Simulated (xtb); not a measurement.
# CH3AlINO (SMILES [I][Al]1[NH]C[O]1): levels of theory compared

We compute a comparison of 3 runs (GFN-FF, GFN2-xTB, GFN0-xTB) of CH3AlINO. 

Program for the calculation: xtb 6.7.1.

3 further runs of the same task are left out: 1 that didn't finish, 2 set aside as unsound or not needed.

### 1 Starting point

CH3AlINO has 8 atoms, charge 0, and is taken as a singlet. As SMILES, `[I][Al]1[NH]C[O]1`. Geometry: optimised at GFN2-xTB.

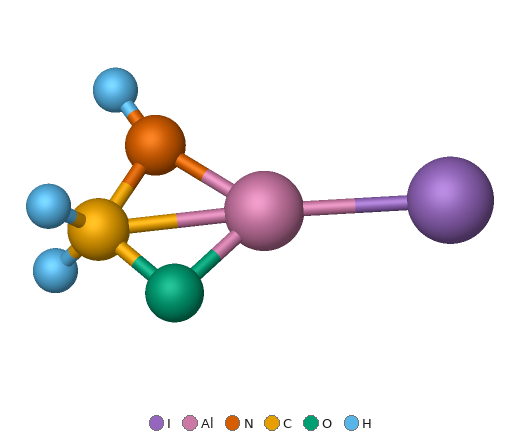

Viewed from a chosen angle; iodine purple, aluminium pink, nitrogen orange, carbon amber, oxygen teal, hydrogen blue.

### 2 Energy and forces at GFN-FF (run 1)

The input, start.xyz:

```xyz
8

I     -2.94367000     2.27709000    -0.07043000
Al    -0.97565000     0.75960000    -0.13627000
N      0.15973000    -0.12070000     0.91908000
C      0.77159000    -0.59411000    -0.32980000
O     -0.01639000     0.02136000    -1.33674000
H      0.56799000    -0.44587000     1.77993000
H      0.71500000    -1.68297000    -0.44201000
H      1.81350000    -0.27151000    -0.43957000
```

On the command line:

```
$ xtb start.xyz --gfnff --grad > start.out
```

What it wrote:

```text
* xtb version 6.7.1
[...]
         ::                     SUMMARY                     ::
         :::::::::::::::::::::::::::::::::::::::::::::::::::::
         :: total energy              -1.060093962193 Eh    ::
         :: gradient norm              0.077962476128 Eh/a0 ::
         ::.................................................::
         :: bond energy               -1.081726235171 Eh    ::
         :: angle energy               0.028936683774 Eh    ::
         :: torsion energy             0.008829923559 Eh    ::
         :: repulsion energy           0.057212726885 Eh    ::
         :: electrostat energy        -0.069921425551 Eh    ::
         :: dispersion energy         -0.003547966142 Eh    ::
         :: HB energy                 -0.000000001639 Eh    ::
         :: XB energy                  0.000000000000 Eh    ::
         :: bonded atm energy          0.000122332092 Eh    ::
         :: external energy            0.000000000000 Eh    ::
         :: add. restraining           0.000000000000 Eh    ::
         :: total charge               0.000000000000 e     ::
[...]
molecular dipole:
                 x           y           z       tot (Debye)
 q only:        0.246      -0.196       0.675       1.892
           -------------------------------------------------
          | TOTAL ENERGY               -1.060093962193 Eh   |
          | GRADIENT NORM               0.077962476128 Eh/α |
           -------------------------------------------------
########################################################################
[WARNING] Runtime exception occurred
-1- gfnff_setup: Could not read topology file.
########################################################################
[...]
```

Standard error:

```text
normal termination of xtb
```

Wall time 0.013 s (1 thread of Arm Neoverse V2, shared host).

### 3 Energy and gradient at GFN2-xTB (run 2)

The input, input.xyz:

```xyz
8
CH3AlINO
I     -2.94367000     2.27709000    -0.07043000
Al    -0.97565000     0.75960000    -0.13627000
N      0.15973000    -0.12070000     0.91908000
C      0.77159000    -0.59411000    -0.32980000
O     -0.01639000     0.02136000    -1.33674000
H      0.56799000    -0.44587000     1.77993000
H      0.71500000    -1.68297000    -0.44201000
H      1.81350000    -0.27151000    -0.43957000
```

On the command line:

```
$ xtb input.xyz --json --grad | tee run.log
```

What it wrote:

```text
* xtb version 6.7.1
[...]
          :  # basis functions                  35          :
[...]
          :  # electrons                        28          :
[...]
          :  Hamiltonian                  GFN2-xTB          :
[...]
          :  net charge                          0          :
          :  unpaired electrons                  0          :
[...]
   *** convergence criteria satisfied after 15 iterations ***
[...]
         ::                     SUMMARY                     ::
         :::::::::::::::::::::::::::::::::::::::::::::::::::::
         :: total energy             -15.643759293780 Eh    ::
         :: gradient norm              0.000960858024 Eh/a0 ::
         :: HOMO-LUMO gap              3.016970896381 eV    ::
         ::.................................................::
         :: SCC energy               -15.756203466987 Eh    ::
         :: -> isotropic ES            0.067110159800 Eh    ::
         :: -> anisotropic ES         -0.001134960687 Eh    ::
         :: -> anisotropic XC         -0.004393232052 Eh    ::
         :: -> dispersion             -0.004895884092 Eh    ::
         :: repulsion energy           0.112444173208 Eh    ::
         :: add. restraining           0.000000000000 Eh    ::
         :: total charge              -0.000000000000 e     ::
         :::::::::::::::::::::::::::::::::::::::::::::::::::::
[...]
        14        2.0000           -0.3905242             -10.6267 (HOMO)
        15                         -0.2796526              -7.6097 (LUMO)
[...]
     #   Z          covCN         q      C6AA      α(0)
     1  53          0.830    -0.116   380.193    33.661
     2  13          3.102     0.467    91.222    19.463
     3   7          2.552    -0.361    29.330     8.043
     4   6          4.357     0.163    17.906     6.010
     5   8          1.585    -0.379    20.486     6.108
     6   1          0.860     0.168     1.284     1.775
     7   1          0.924     0.028     2.610     2.526
     8   1          0.924     0.029     2.606     2.524
[...]
     #   Z sym  total        # sym  WBO       # sym  WBO       # sym  WBO
 ---------------------------------------------------------------------------
     1  53      1.388 --     2      1.250
     2  13      3.703 --     1      1.250     3      1.196     5      1.159
     3   7      3.263 --     2      1.196     4      0.991     6      0.931
     4   6      3.953 --     3      0.991     5      0.974     7      0.965
                             8      0.964
     5   8      2.279 --     2      1.159     4      0.974
     6   1      0.972 --     3      0.931
     7   1      0.996 --     4      0.965
     8   1      0.996 --     4      0.964
 ---------------------------------------------------------------------------
[...]
molecular dipole:
                 x           y           z       tot (Debye)
 q only:        0.239      -0.189       0.642
   full:        1.250      -0.971       0.614       4.314
molecular quadrupole (traceless):
[...]
          | TOTAL ENERGY              -15.643759293780 Eh   |
          | GRADIENT NORM               0.000960858024 Eh/α |
          | HOMO-LUMO GAP               3.016970896381 eV   |
           -------------------------------------------------
[...]
```

Standard error:

```text
normal termination of xtb
```

It took 0.021 s on 1 thread of Arm Neoverse V2, shared host.

### 4 Energy and gradient at GFN0-xTB (run 3)

start.xyz is that of step 2.

On the command line:

```
$ xtb start.xyz --grad --gfn 0 -c 0 -u 0 -P 1 > out.txt 2> xtb.err
```

What it wrote:

```text
* xtb version 6.7.1
[...]
          :  # basis functions                  38          :
[...]
          :  # electrons                        28          :
[...]
 Zeroth order Hamiltonian       ...        0 min,  0.000 sec ( 16.582%)
[...]
         ::                     SUMMARY                     ::
         :::::::::::::::::::::::::::::::::::::::::::::::::::::
         :: total energy             -14.806672569652 Eh    ::
         :: gradient norm              0.026982321769 Eh/a0 ::
         :: HOMO-LUMO gap              4.004187572342 eV    ::
         ::.................................................::
         :: H0 energy                -14.771321648418 Eh    ::
         :: repulsion energy           0.110737745190 Eh    ::
         :: electrostat energy        -0.119904496979 Eh    ::
         :: -> Gsolv                   0.000000000000 Eh    ::
         ::    -> Gsasa                0.000000000000 Eh    ::
         ::    -> Gshift               0.000000000000 Eh    ::
         :: dispersion energy         -0.002075082199 Eh    ::
         :: short-range corr.         -0.024109087246 Eh    ::
         :: add. restraining           0.000000000000 Eh    ::
         :: total charge               0.000000000000 e     ::
         :::::::::::::::::::::::::::::::::::::::::::::::::::::
[...]
        14        2.0000           -0.4169641             -11.3462 (HOMO)
        15                         -0.2698130              -7.3420 (LUMO)
[...]
     #   Z          covCN         q      C6AA      α(0)
     1  53          0.830    -0.128   379.633    33.657
     2  13          3.102     0.440   135.137    22.637
     3   7          2.552    -0.896    45.721    10.122
     4   6          4.357     0.546    14.883     5.548
     5   8          1.585    -0.388    20.507     6.123
     6   1          0.860     0.396     0.486     1.092
     7   1          0.924     0.015     2.816     2.624
     8   1          0.924     0.015     2.811     2.622
[...]
     #   Z sym  total        # sym  WBO       # sym  WBO       # sym  WBO
 ---------------------------------------------------------------------------
     1  53      1.256 --     2      1.158
     2  13      2.676 --     1      1.158     5      0.807     3      0.733
     3   7      2.773 --     4      0.970     6      0.969     2      0.733
     4   6      3.928 --     5      1.008     7      0.976     8      0.976
                             3      0.970
     5   8      1.957 --     4      1.008     2      0.807
     6   1      0.971 --     3      0.969
     7   1      1.006 --     4      0.976
     8   1      1.006 --     4      0.976
 ---------------------------------------------------------------------------
[...]
          | TOTAL ENERGY              -14.806672569652 Eh   |
          | GRADIENT NORM               0.026982321769 Eh/α |
          | HOMO-LUMO GAP               4.004187572342 eV   |
           -------------------------------------------------
[...]
```

Standard error:

```text
normal termination of xtb
```

Wall time 0.017 s (1 thread of Arm Neoverse V2, shared host).

### 5 Overview of the runs

```
run     level  energy (Eh)  dipole moment (D)  dispersion energy (kJ/mol)  largest force (eV/Å)  wall time
  1    GFN-FF    -1.060094               1.89                       -9.32                 2.334    0.013 s
  2  GFN2-xTB   -15.643759               4.31                      -12.85                 0.027    0.021 s
  3  GFN0-xTB   -14.806673               1.00                       -5.45                 0.840    0.017 s
```

### 6 Outcome

```
                             quantity         value
                  run 3: total energy  -14.80667 Eh
                 run 3: dipole moment        1.00 D
                   run 3: HOMO energy     -11.35 eV
                   run 3: LUMO energy      -7.34 eV
                 run 3: HOMO–LUMO gap       4.00 eV
             run 3: dispersion energy  -5.45 kJ/mol
      run 3: largest force on an atom    0.840 eV/Å
run 3: mean polarisability (D4 model)    84.4 bohr³
```

In words: The dipole moment (its size) runs from 1.00 D (GFN0-xTB) to 4.31 D (GFN2-xTB). Force-field and semi-empirical energies have zeros of their own, so their totals don't compare. All runs together took 0.051 s, the longest 0.021 s.
